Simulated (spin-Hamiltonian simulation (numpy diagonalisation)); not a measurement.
# Magnetic moment of V³⁺ against temperature and field

Computed from a spin Hamiltonian for V³⁺ in a powder, as isolated centres without exchange between them. Spin S = 1; g = 1.9407; D = −65100 MHz; E = −6510 MHz. χ is taken as moment over field at 1 T.

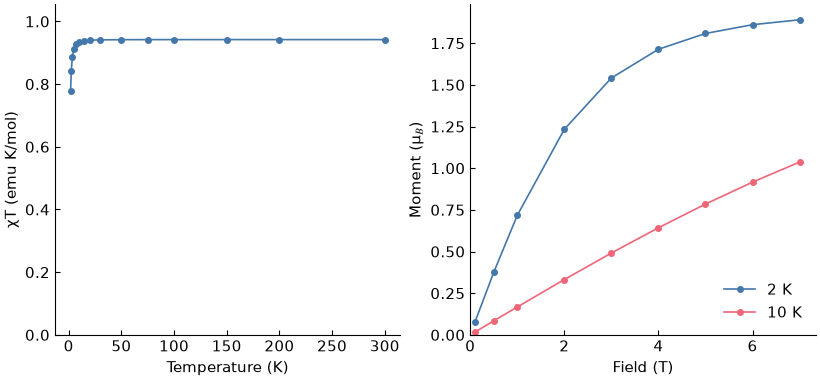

At 300 K χT is 0.942 emu K/mol, an effective moment of 2.74 μ_B. Free spins with S = 1 and these g values give the same: N_A μ_B² g² S(S + 1)/3k_B = 0.942. On cooling to 1.8 K it falls by 18 %. Saturation in the field of 1 T would account for 7.9 %; the rest comes from the zero-field splitting, which leaves mainly its lowest levels filled. At 2 K and 7 T the moment is 1.89 μ_B, close to the saturation value g S = 1.94 μ_B.
